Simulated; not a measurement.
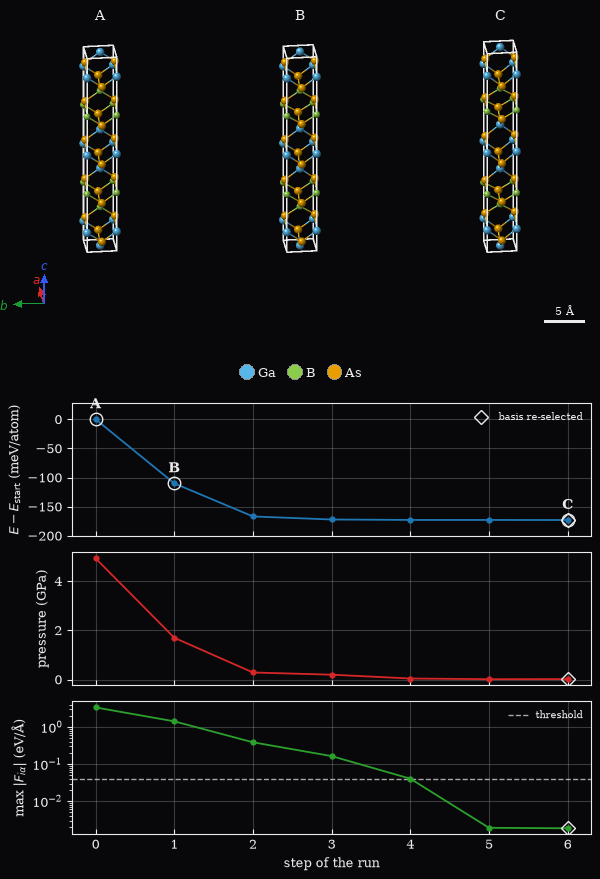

Frames of a relaxation of solid Ga$_{3}$B$_{2}$As$_{5}$ (a generated structure, set up in I-4m2) (coarse preliminary run), marked on the history of the run. A ball-and-stick model of the conventional cell (2 times the calculation's cell), seen from a free direction. Lengths and directions refer to the drawn axes.

The calculation used DFT PBE, scalar-relativistic, plane waves, PAW. Settings: plane-wave cutoff 420 eV; k-point mesh 6 × 6 × 6; occupations gaussian; smearing width 0.1 eV; no spin polarisation; cell and atoms relaxed; force threshold 0.04 eV/Å; at most 70 steps.

> What happens along the run?

After 5 accepted moves (6 points after the start) the energy has fallen by 173 meV per atom. Largest force component: 3.4 eV/Å at the start, 0.0019 eV/Å at the end. Pressure: 4.92 GPa at the start and 0.02 GPa at the end. At 1 point the geometry stayed and the basis and grid were re-selected for the new cell (energy shift of 0.1 meV per atom at most each time). The largest moves relative to the cell, 0.47 Å, are those of As atoms. Largest moves by element: As 0.47 Å, Ga 0.30 Å, B 0.23 Å. Cell: a = b 3.777 → 3.764 Å (−0.3 %), c 26.704 → 27.390 Å (+2.6 %). Volume +1.9 %. Among the contacts that change: As–Ga 2.313 → 2.432 Å, As–B 2.313 → 2.200 Å. Among the angles between lasting bonds that change: As–B–As 109.5° → 117.9°, B–As–B 109.5° → 117.9°, As–Ga–As 109.5° → 101.4°. The space group stays I-4m2 (No. 119). Energy changes below include the shifts from bases selected anew. From step 0 to 1: As atoms move most (0.20 Å), volume +1.5 %, energy −110 meV per atom. From step 1 to 6: As atoms move most (0.27 Å), volume +0.4 %, energy −62.9 meV per atom.

Time and hardware: the PBE cell relaxation behind this (10 atoms in its input) took 2.3 min on 4 threads of Intel Xeon at 2.5 GHz (Skylake/Cascade Lake), with a peak memory of 0.81 GiB. The command was `dft run input.yaml --threads 4 --pin off --max-ram 8192MiB --backend cpu --events-out ev --progress --plain --runs-dir out`. The host was shared with other jobs. The program was a development build.
